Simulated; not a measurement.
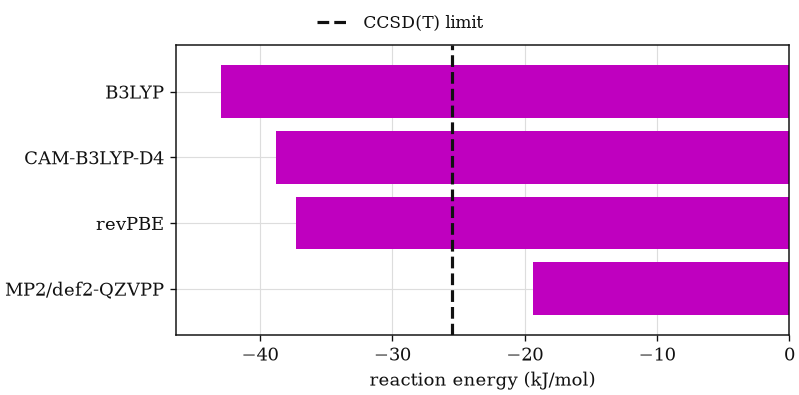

Electronic reaction energy of CH₆OSSn ([CH3][SnH]([OH])[SH]) + H₂ ([H][H]) → SnH₄SO ([OH][SnH2][SH]) + CH₄ (C) (SMILES in brackets) at several levels (functionals in def2-TZVPP unless a basis is named), isolated molecules at PBE0-D4 triple-zeta geometries, minima by their frequencies, no zero-point or thermal terms. The line is frozen-core CCSD(T) at the basis limit (MP2 extrapolated from triple and quadruple zeta, plus CCSD(T) less MP2 in a smaller set). No dispersion term is added to B3LYP and revPBE. The distance of MP2/def2-QZVPP to the limit includes basis error. Core potentials past Kr. The limit lies 4.6 kJ/mol from CCSD(T)/def2-TZVPP, so the line itself is uncertain by a part of that.

Which level comes closest to the line (CCSD(T) limit), and which misses most?

Closest MP2/def2-QZVPP (−19.4 kJ/mol), against −25.5 kJ/mol; farthest B3LYP (−42.9 kJ/mol).

What do zero-point energy and temperature add?

Zero-point change 14.3 kJ/mol; at 298.15 K and 1 bar the CCSD(T) limit plus thermal terms gives an enthalpy of reaction of −15.5 and a free energy of −17.5 kJ/mol (harmonic PBE0-D4 modes, ideal gas).

Known limits of this run: outer-core shells are correlated without core-valence functions, which makes the correlated values less sure; spin-orbit coupling is left out, and with Sn it can shift these values.
